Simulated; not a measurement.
# Sr chain started as a dimerised line: one chain at several levels of theory, part 2 of 3

Aim: how far do the period, the moment and the conductance of the Sr chain started as a dimerised line depend on the functional, the datasets and spin-orbit coupling, and at what cost?

DFT PBE, plane waves, PAW; relaxation of a chain's period (the session's first sound run).

So far. Step 2 (Relaxing the period, level PBE, cutoff 420 eV): The cell's length comes to 8.998 Å with no moment. The two atoms stand evenly on a line, so the true period is half of it. That is +21 % against the start, more than a small adjustment.

In doubt: too few empty bands were carried (steps 4, 6), so the values of those runs are not to be relied on.

## (3) Bands of the perfect wire, level PBE, k-mesh 1×1×9

This step: DFT PBE, plane waves, PAW; channels and complex bands of a perfect chain.

At the relaxed period the Bloch states of the perfect chain are found at each energy: those that move forward count the open channels, and those that decay describe how a disturbance dies away inside the wire itself. An energy step of 0.035 eV is under the 0.039 eV that the program asks for its thermal average at 300 K.

Contents of input.yaml:

```yaml
crystal:
  lattice:
    - [12.0, 0.0, 0.0]
    - [0.0, 12.0, 0.0]
    - [0.0, 0.0, 8.997874001]
  atoms:
    - { symbol: Sr, position: [0.5, 0.5, 0.974978257] }
    - { symbol: Sr, position: [0.5, 0.5, 0.475021743] }
kpoints:
  mp_grid: { grid: [1, 1, 9] }
  band_path: { path: ["Γ", Z], npoints: 60 }
scf:
  occupations: { method: fermi_dirac, width: 0.05 }
hamiltonian:
  xc: pbe
output:
  transmission:
    e_range: [-2, 2]
    de: 0.035
    kmesh: [1, 1]
    reduced_basis: true
    leads: [[0, 0]]
  dos: { projected: true, e_range: [-6, 4] }
  write_potential: true
  write_density: true
  volumetric_format: npy
  elf: true
```

On the command line:

```
> dft run input.yaml --threads 8 --pin off --max-ram 16384MiB --backend cpu --events-out ev --progress --plain --runs-dir out
```

Numbers of over 12 decimals in the logs are rounded to 6 here.

The program printed:

```text
[...]
Crystal: 2 atoms, lattice volume = 1295.694 Å³
Basis set: ecut = 420 eV, 25287 PW (Γ)
Bands: 14, of which v1, the nominal top of the filled ones, is band 10 counted from 1 (9 counted from 0)
Symmetry: 16 space group operations
[...]
k-points: 5 of 9
[...]
SCF iter   1: F=—  HF=-7085.707424 eV  |F-HF|=—  |Δ(HF+E_count)|=         —  Δρ=3.51e-4  dr2=1.53e-3  ethr=1.77e-3  ⟨swp⟩=10.2  Hψ=605  notcnv=0
[...]
SCF iter   6: F=-7085.710905 eV  HF=-7085.710905 eV  |F-HF|=1.38e-8  |Δ(HF+E_count)|=   2.67e-7  Δρ=5.70e-7  dr2=1.46e-8  ethr=5.00e-10  ⟨swp⟩=4.8  Hψ=287  notcnv=0
SCF 1 converged in 6 iterations: F = -7085.710905 eV  dr2 = 1.46e-8
[...]
NSCF: frozen V_eff on 61 k-points
transmission: 12 of 72 steps passed
transmission: 24 of 72 steps passed
[...]
transmission: 72 of 72 steps passed
WARN: The output density's exchange-correlation potential varies sharply where the density is thin. Do not read a vacuum level from v_tot or v_xc, or from such a field of the output density. On a cell that repeats whose density bears no net charge and no dipole along the vacuum's axis use v_es (v_loc + v_h of the components); under efield.dipole_correction with no amplitude use v_es + v_field, which holds any externa [...]
Second SCF, for the conductance: iteration 1, dr2 2.541e-7 eV
Second SCF, for the conductance: iteration 2, dr2 5.679e-8 eV
Second SCF, for the conductance: iteration 3, dr2 2.390e-9 eV
transmission: 12 of 72 steps passed
transmission: 24 of 72 steps passed
[...]
transmission: 72 of 72 steps passed
SCF converged after 6 iterations
Free energy (F): -7085.710905 eV
[...]
Internal energy: -7085.707278 eV  (E = F + TS)
E sigma→0 (E₀):  -7085.709091 eV
Entropy (-TS):   -0.003627 eV (-1.814 meV/atom)
Fermi energy:    -1.439186 eV
[...]
--- Band table (eV; the first three rows and the last of 5) ---
  k-point 0: bands = [... 6 lower, -21.7186, -21.6653, -3.5552, -1.6092, -1.2615, -1.0246, -1.0246, -0.9913]
  k-point 1: bands = [... 6 lower, -21.7170, -21.6669, -3.5232, -1.8332, -1.0645, -1.0186, -1.0186, -0.9872]
  k-point 2: bands = [... 6 lower, -21.7124, -21.6716, -3.4281, -2.1699, -1.0025, -1.0025, -0.9768, -0.9768]
  k-point 4: bands = [... 6 lower, -21.6967, -21.6874, -3.0616, -2.8011, -0.9662, -0.9662, -0.9603, -0.9603]
--- Transmission ---
  basis      : 1265 plane waves across, 12 finite elements along
  points     : 1, standing for a mesh of 1 x 1
  filling    : by a second SCF (3 iterations) under fermi_dirac of width 0.025852 eV on a mesh of 1 x 1 x 25, whose Fermi level is -1.436057 eV
  energies   : 115 from -2.000000 to 1.990000 eV about the Fermi level, 0.035000 eV apart; the leads are filled to 0.000000 eV, and channels, transmission and decay are at -0.005000 eV
  crystal 0  : Sr2, at the sites [0, 0], period 8.9979 Å: whole cells are its period
    offset         : up to 0.0000 Å between an atom of the period and one for which it stands
    filled         : 0.1 meV over the level at which it is neutral
    channels       : 0.000000e0 a spin
    conductance    : 1.2883e11 S/m² at 300 K; may be off by some 0.4 % by where its bands' edges are placed, 0.0 % from the distance to neutral
    slowest decay  : 0.0385 /Å at (0.0000, 0.0000)
```

Run time: 3.1 min. Hardware: 8 threads of Arm Neoverse V2, shared host; peak memory 1.9 GiB; 18 min of CPU time.

The column dr2 measures how far the density is from self-consistency, as an energy; F and HF (Harris–Foulkes) agree once it is small.

This step gave:

- energy at zero smearing: -7085.7091 eV
- channels at the energy nearest the Fermi level, one spin: 0
- conductance of the lead as this run defines it: 0.002394 G₀
- slowest decay in the lead at the energy nearest the Fermi level: 0.0385 Å⁻¹
- band gap: 0.3477 eV

Open channels of the lead, one spin against energy, zero at the Fermi level:

```csv
energy (eV),"open channels of the lead, one spin"
-2.000,1
-1.790,1
-1.615,1
-1.405,1
-1.195,1
-0.985,1
-0.810,1
-0.600,1
-0.390,1
-0.215,1
-0.005,0
0.205,1
0.415,3
0.590,2
0.800,0
1.010,2
1.185,2
1.395,0
```

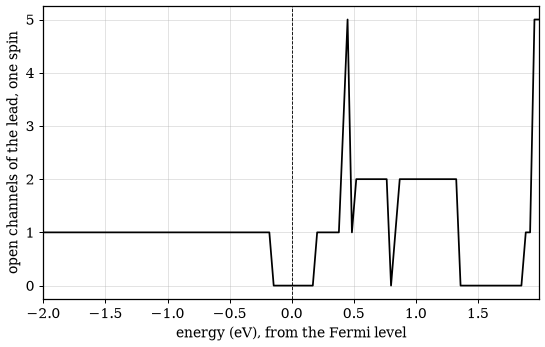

Open channels of the lead, one spin, plotted against energy.

The slowest values at each energy, most degenerate partners merged, listed up to 1.5 1/Å. The Im kz of the slowest decaying states by energy, zero at the Fermi level:

```csv
energy (eV),decay 1 (Å⁻¹),decay 2 (Å⁻¹),decay 3 (Å⁻¹),decay 4 (Å⁻¹)
-2.000,0.782,0.839,0.933,0.953
-1.510,0.704,0.772,0.854,0.878
-0.985,0.611,0.689,0.757,0.786
-0.495,0.509,0.591,0.648,0.686
-0.005,0.0385,0.375,0.451,0.501
0.485,0.0765,0.0950,0.378,0.407
1.010,0.147,0.332,0.518,0.690
1.500,0.212,0.216,0.218,0.279
```

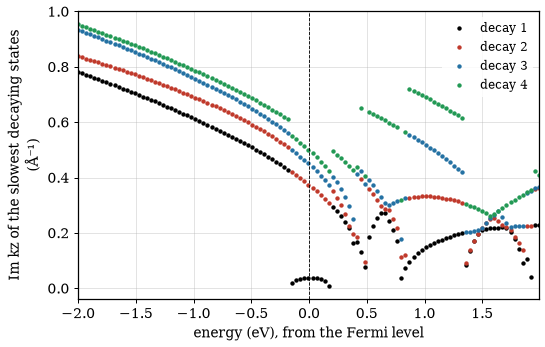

Im kz of the slowest decaying states, plotted against energy.

Electronic bands along the path, in eV, zero at the Fermi level:

```csv
point,band 9,band 10,band 11,band 12,band 13,band 14
Γ,-2.12,-0.17,0.18,0.41,0.41,0.45
Z,-1.50,-1.50,0.48,0.48,0.48,0.48
```

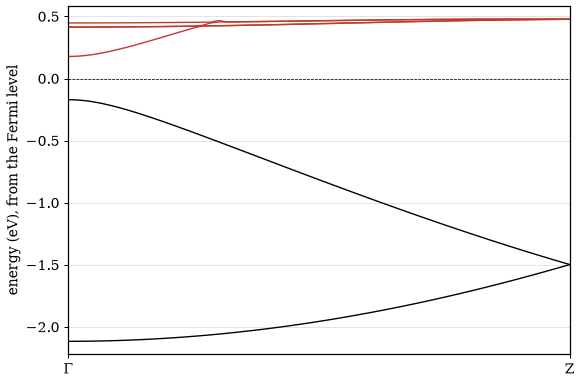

Electronic bands along the path; lines of filled and empty bands in two colours.

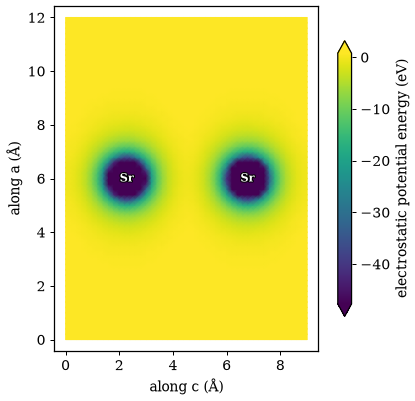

Electrostatic potential energy in the ca plane at fractional y = 0.500, with atoms of Sr within 0.2 Å of it. With pseudopotentials it is smooth inside the atoms' cores, unlike the true potential. The map starts off the cell's origin, so that atoms lie inside it.

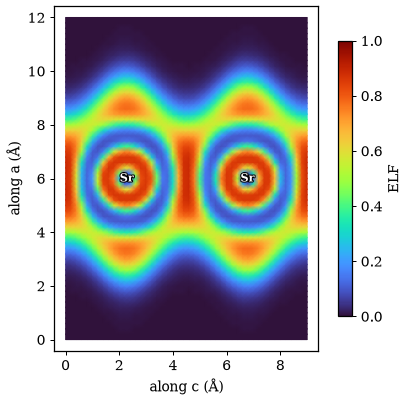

ELF in the ca plane at fractional y = 0.500, with atoms of Sr within 0.2 Å of it. It is the smooth field of the valence electrons, not physical close to the nuclei. The map starts off the cell's origin, so that atoms lie inside it.

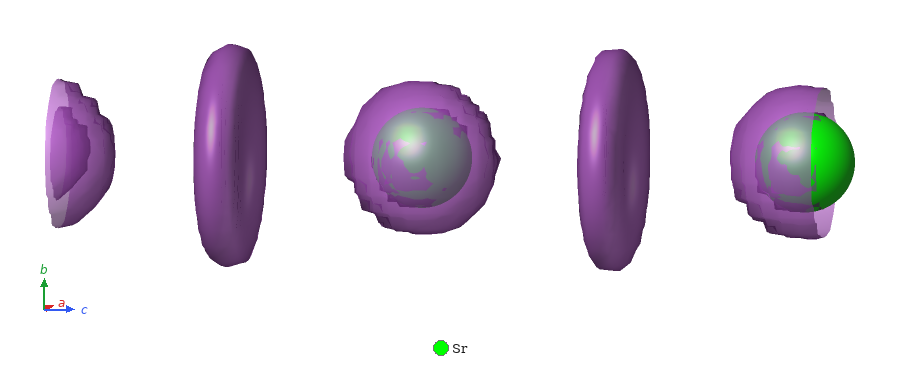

Surface of ELF = 0.81.

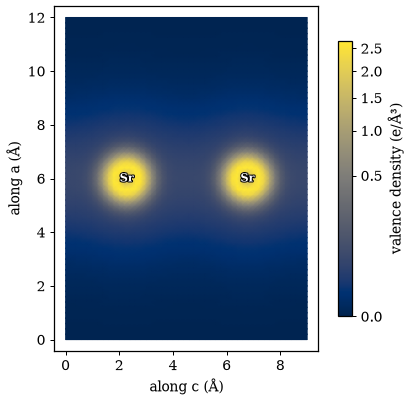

Valence density in the ca plane at fractional y = 0.500, with atoms of Sr within 0.2 Å of it. It is the smooth field of the valence electrons, not physical close to the nuclei. The map starts off the cell's origin, so that atoms lie inside it. The colour scale is stretched toward low values.

By hand: the program gives 1.2883 × 10^11 S/m² over the cell's cross-section of 144.00 Å² = 1.440 × 10^-18 m², so one cell conducts 1.855 × 10^-7 S. Divided by G0 = 2e²/h = 7.748 × 10^-5 S this is 0.00239 G0, a resistance of 5390 kΩ.

At the computed energy nearest the Fermi level there are 0 channels a spin, and the thermal average gives 0.00239 G₀; the gap is 0.35 eV.

## (4) Relaxing the period

This step: DFT PBEsol, plane waves, PAW; relaxation of a chain's period.

The relaxation is repeated under another functional. PBEsol weakens PBE's gradient terms and usually lands between LDA and PBE.

Contents of input.yaml:

```yaml
crystal:
  lattice:
    - [12.0, 0.0, 0.0]
    - [0.0, 12.0, 0.0]
    - [0.0, 0.0, 7.41]
  atoms:
    - { symbol: Sr, position: [0.5, 0.5, 0.0], spin: 0.5 }
    - { symbol: Sr, position: [0.5, 0.5, 0.45], spin: 0.5 }
magnetization:
  spin_polarized: true
kpoints:
  mp_grid: { grid: [1, 1, 11] }
scf:
  occupations: { method: fermi_dirac, width: 0.05 }
hamiltonian:
  xc: pbesol
relax:
  cell: { fix: [a, b, alpha, beta, gamma] }
  max_steps: 60
```

The program printed:

```text
[...]
Crystal: 2 atoms, lattice volume = 1067.040 Å³
Basis set: ecut = 420 eV, 20841 PW (Γ), exchange–correlation on 162×162×100 points (8 copies of the dense FFT grid, shifted against one another)
Bands: 15, of which v1, the nominal top of the filled ones, is band 10 counted from 1 (9 counted from 0)
Symmetry: 16 space group operations
[...]
k-point 5 ↓: bands = [... 6 lower, -21.6709, -21.6623, -3.0668, -2.8476, -0.9928, -0.9928, -0.9824, -0.9824, ... 1 higher]
--- Relaxed structure (6 steps of the walk, 6 accepted, 1 SCFs on fresh bases) ---
[...]
cell:  # Å, volume = 1282.5624 Å³
    - [12.0, 0.0, 0.0]
    - [0.0, 12.0, 0.0]
    - [0.0, 0.0, 8.906683]
  atoms:
    - { symbol: Sr, position: [0.5, 0.5, -0.024616] }
    - { symbol: Sr, position: [0.5, 0.5, 0.474616] }
[key lines of the parts left out:]
SCF converged after 6 iterations
Magnetization: 0.0000 μB (10.0000 up, 10.0000 down)
Free energy (F): -6981.375021 eV
Fermi energy:    -1.435034 eV
P = ⅓ Tr σ = -0.0053 GPa (-0.053 kbar)
```

Wall time 21 s (8 threads); peak memory 1.5 GiB.

The steps of the relaxation:

```csv
step,energy less that of the first step (eV),largest force component (eV/Å),pressure (GPa),volume (Å³)
1,0.0000,0.8728,0.18,1067.04
2,-0.1185,0.5497,0.16,1081.03
3,-0.3122,0.0841,0.11,1133.68
4,-0.4199,0.0258,0.08,1187.03
5,-0.4775,0.0039,0.03,1240.38
6,-0.4891,0.0072,-0.01,1282.56
7*,-0.4900,0.0071,-0.01,1282.56
```

Relaxation steps marked * repeat the geometry before them on a plane-wave basis chosen anew for their cell, so energy and pressure can jump there.

Forces are held to the 16 operations that the run works with; a distortion that breaks them can't arise in this run.

```csv
cell as run,before,after,change
c (Å),7.410,8.907,+20.2 %
```

The atoms that moved most (Å, along periodic axes as changes of fractional coordinates times the final cell, across vacuum about the mean position):

```csv
atom,dx,dy,dz,length
Sr1,0.000,0.000,-0.219,0.219
Sr2,0.000,0.000,0.219,0.219
```

Final coordinates:

```
Sr
1.0
    12.00000    0.00000    0.00000
     0.00000   12.00000    0.00000
     0.00000    0.00000    8.90668
Sr
2
Cartesian
  6.0000 6.0000 -0.2192
  6.0000 6.0000 4.2273
```

The cell's length comes to 8.907 Å, -1.0 % against the first run, with no moment. The two atoms stand evenly on a line, so the true period is half of it. That is +20 % against the start, more than a small adjustment.

## (5) The wire at its relaxed period, level PBEsol, k-mesh 1×1×9

This step: DFT PBEsol, plane waves, PAW; channels and complex bands of a perfect chain.

The channels are counted again under PBEsol, at the period that it gave.

Contents of input.yaml:

```yaml
crystal:
  lattice:
    - [12.0, 0.0, 0.0]
    - [0.0, 12.0, 0.0]
    - [0.0, 0.0, 8.9066834934]
  atoms:
    - { symbol: Sr, position: [0.5, 0.5, 0.975384447] }
    - { symbol: Sr, position: [0.5, 0.5, 0.474615553] }
kpoints:
  mp_grid: { grid: [1, 1, 9] }
  band_path: { path: ["Γ", Z], npoints: 60 }
scf:
  occupations: { method: fermi_dirac, width: 0.05 }
hamiltonian:
  xc: pbesol
output:
  transmission:
    e_range: [-2, 2]
    de: 0.035
    kmesh: [1, 1]
    reduced_basis: true
    leads: [[0, 0]]
  dos: { projected: true, e_range: [-6, 4] }
```

The program printed:

```text
[...]
Crystal: 2 atoms, lattice volume = 1282.562 Å³
Basis set: ecut = 420 eV, 24941 PW (Γ)
Bands: 14, of which v1, the nominal top of the filled ones, is band 10 counted from 1 (9 counted from 0)
Symmetry: 16 space group operations
[...]
k-points: 5 of 9
[...]
k-point 4: bands = [... 6 lower, -21.6713, -21.6608, -3.0894, -2.8216, -0.9940, -0.9940, -0.9821, -0.9821]
--- Transmission ---
  basis      : 1265 plane waves across, 11 finite elements along
  points     : 1, standing for a mesh of 1 x 1
[...]
crystal 0  : Sr2, at the sites [0, 0], period 8.9067 Å: whole cells are its period
[...]
filled         : 0.1 meV over the level at which it is neutral
    channels       : 0.000000e0 a spin
[...]
slowest decay  : 0.0376 /Å at (0.0000, 0.0000)
[key lines of the parts left out:]
SCF converged after 6 iterations
Free energy (F): -6981.374614 eV
Fermi energy:    -1.433529 eV
```

It took 3.1 min on 8 threads; peak memory 1.8 GiB; 18 min of CPU time.

At the computed energy nearest the Fermi level there are 0 channels a spin, and the thermal average gives 0.00271 G₀; the gap is 0.34 eV.

Between step 3 and this run (PBEsol and another cell) the value for the conductance of the lead as this run defines it moves from 0.00239 G₀ to 0.00271 G₀ (+13 %).

## (6) Relaxation of atoms and period

This step: DFT LDA, plane waves, PAW; relaxation of a chain's period.

The relaxation is repeated under another functional. LDA has no gradient terms and tends to overbind, so it marks the short end of the likely bond lengths.

Contents of input.yaml:

```yaml
crystal:
  lattice:
    - [12.0, 0.0, 0.0]
    - [0.0, 12.0, 0.0]
    - [0.0, 0.0, 7.41]
  atoms:
    - { symbol: Sr, position: [0.5, 0.5, 0.0], spin: 0.5 }
    - { symbol: Sr, position: [0.5, 0.5, 0.45], spin: 0.5 }
magnetization:
  spin_polarized: true
kpoints:
  mp_grid: { grid: [1, 1, 11] }
scf:
  occupations: { method: fermi_dirac, width: 0.05 }
hamiltonian:
  xc: lda
relax:
  cell: { fix: [a, b, alpha, beta, gamma] }
  max_steps: 60
```

The program printed:

```text
[...]
Crystal: 2 atoms, lattice volume = 1067.040 Å³
Basis set: ecut = 420 eV, 20841 PW (Γ)
Bands: 15, of which v1, the nominal top of the filled ones, is band 10 counted from 1 (9 counted from 0)
Symmetry: 16 space group operations
[...]
k-points: 6 of 11
[...]
Starting moments: Σ|m| = 1 μB on 2 of 2 sites
[...]
k-point 5 ↓: bands = [... 6 lower, -21.7243, -21.7143, -3.1822, -2.9556, -1.0929, -1.0929, -1.0763, -1.0763, ... 1 higher]
--- Relaxed structure (7 steps of the walk, 7 accepted, 1 SCFs on fresh bases) ---
[...]
cell:  # Å, volume = 1266.1922 Å³
    - [12.0, 0.0, 0.0]
    - [0.0, 12.0, 0.0]
    - [0.0, 0.0, 8.793002]
  atoms:
    - { symbol: Sr, position: [0.5, 0.5, -0.024974] }
    - { symbol: Sr, position: [0.5, 0.5, 0.474974] }
[key lines of the parts left out:]
SCF converged after 5 iterations
Magnetization: 0.0000 μB (10.0000 up, 10.0000 down)
Free energy (F): -6885.454273 eV
Fermi energy:    -1.523794 eV
P = ⅓ Tr σ = -0.0022 GPa (-0.022 kbar)
```

The job ended after 18 s (8 threads; peak memory 1.3 GiB; 2.3 min of CPU time).

The steps of the relaxation:

```csv
step,energy less that of the first step (eV),largest force component (eV/Å),pressure (GPa),volume (Å³)
1,0.0000,0.8902,0.17,1067.04
2,-0.1122,0.5752,0.15,1078.48
3,-0.3082,0.0369,0.11,1130.76
4,-0.4042,0.0303,0.07,1184.11
5,-0.4542,0.0017,0.02,1237.46
6,-0.4603,0.0004,0.00,1258.45
7,-0.4608,0.0005,0.00,1266.19
8*,-0.4617,0.0005,0.00,1266.19
```

Relaxation steps marked * repeat the geometry before them on a plane-wave basis chosen anew for their cell, so energy and pressure can jump there.

Forces are held to the 16 operations that the run works with; a distortion that breaks them can't arise in this run.

```csv
cell as run,before,after,change
c (Å),7.410,8.793,+18.7 %
```

The atoms that moved most (Å, along periodic axes as changes of fractional coordinates times the final cell, across vacuum about the mean position):

```csv
atom,dx,dy,dz,length
Sr1,0.000,0.000,-0.220,0.220
Sr2,0.000,0.000,0.220,0.220
```

The relaxed structure:

```
Sr
1.0
    12.00000    0.00000    0.00000
     0.00000   12.00000    0.00000
     0.00000    0.00000    8.79300
Sr
2
Direct
  0.50000 0.50000 0.97503
  0.50000 0.50000 0.47497
```

The cell's length comes to 8.793 Å, -2.3 % against the first run, with no moment. The two atoms stand evenly on a line, so the true period is half of it. That is +19 % against the start, more than a small adjustment.

## (7) The perfect wire, level LDA, k-mesh 1×1×10

This step: DFT LDA, plane waves, PAW; channels and complex bands of a perfect chain.

The channels are counted again under LDA, at the period that it gave.

Contents of input.yaml:

```yaml
crystal:
  lattice:
    - [12.0, 0.0, 0.0]
    - [0.0, 12.0, 0.0]
    - [0.0, 0.0, 8.7930015562]
  atoms:
    - { symbol: Sr, position: [0.5, 0.5, 0.975025854] }
    - { symbol: Sr, position: [0.5, 0.5, 0.474974146] }
kpoints:
  mp_grid: { grid: [1, 1, 10] }
  band_path: { path: ["Γ", Z], npoints: 60 }
scf:
  occupations: { method: fermi_dirac, width: 0.05 }
hamiltonian:
  xc: lda
output:
  transmission:
    e_range: [-2, 2]
    de: 0.035
    kmesh: [1, 1]
    reduced_basis: true
    leads: [[0, 0]]
  dos: { projected: true, e_range: [-6, 4] }
```

The program printed:

```text
[...]
Crystal: 2 atoms, lattice volume = 1266.192 Å³
Basis set: ecut = 420 eV, 24717 PW (Γ)
Bands: 14, of which v1, the nominal top of the filled ones, is band 10 counted from 1 (9 counted from 0)
Symmetry: 16 space group operations
[...]
k-points: 6 of 10
[...]
k-point 5: bands = [... 6 lower, -21.7191, -21.7191, -3.0732, -3.0726, -1.0837, -1.0837, -1.0832, -1.0832]
--- Transmission ---
  basis      : 1265 plane waves across, 11 finite elements along
  points     : 1, standing for a mesh of 1 x 1
[...]
crystal 0  : Sr2, at the sites [0, 0], period 8.7930 Å: whole cells are its period
[...]
filled         : 0.1 meV over the level at which it is neutral
    channels       : 0.000000e0 a spin
[...]
slowest decay  : 0.0484 /Å at (0.0000, 0.0000)
[key lines of the parts left out:]
SCF converged after 7 iterations
Free energy (F): -6885.454169 eV
Fermi energy:    -1.521997 eV
```

Run time: 2.5 min. Hardware: 8 threads; peak memory 1.6 GiB.

At the computed energy nearest the Fermi level there are 0 channels a spin, and the thermal average gives 4.4e-4 G₀; the gap is 0.44 eV.

## (8) Comparing the runs

Times are for 8 threads of Arm Neoverse V2, shared host. The runs compared:

```csv
no.,level,conductance of the lead as this run defines it (G₀),time,memory (GiB)
1,PBE,0.002394,3.1 min,1.9
2,PBEsol,0.002709,3.1 min,1.8
3,LDA,4.40e-4,2.5 min,1.6
```

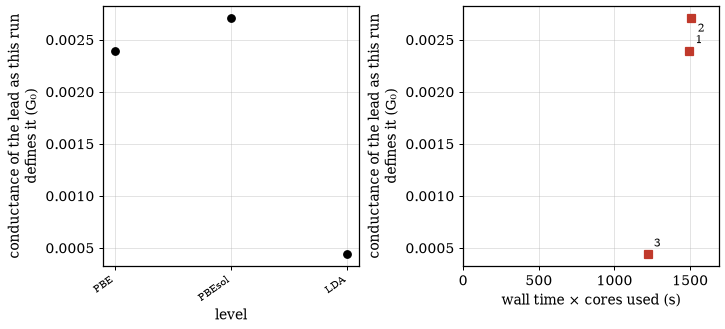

The series as plots; the last panel sets the first result against cost, with the runs numbered as in the table.

The runs together. Open channels of the lead against energy, zero at the Fermi level:

```csv
energy (eV),PBE,PBEsol,LDA
-2.0000,1,1,1
-1.7550,1,1,1
-1.5100,1,1,1
-1.2650,1,1,1
-0.9850,1,1,1
-0.7400,1,1,1
-0.4950,1,1,1
-0.2500,1,1,1
-0.0050,0,0,0
0.2400,1,1,1
0.4850,1,2,2
0.7650,2,2,1
1.0100,2,2,2
1.2550,2,2,2
1.5000,0,0,0
```

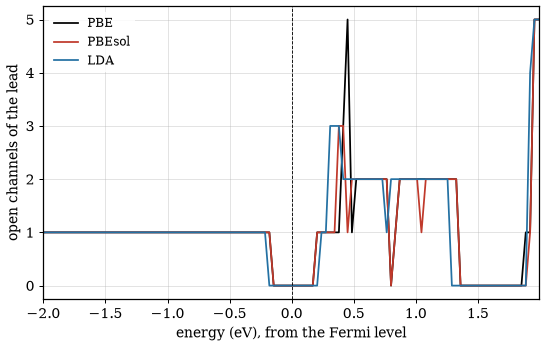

Open channels of the lead, plotted against energy.

[end of part 2 of 3]

[Logs are printed without paths, hosts, clocks, repeated set-up lines and the standing remarks that a program may print on its own settings, such as how far it seeks lower states.]

[Hosts, paths, dates, database ids (printed as entryN), source tags and the programs' standing remarks are cut or masked in the printed files.]
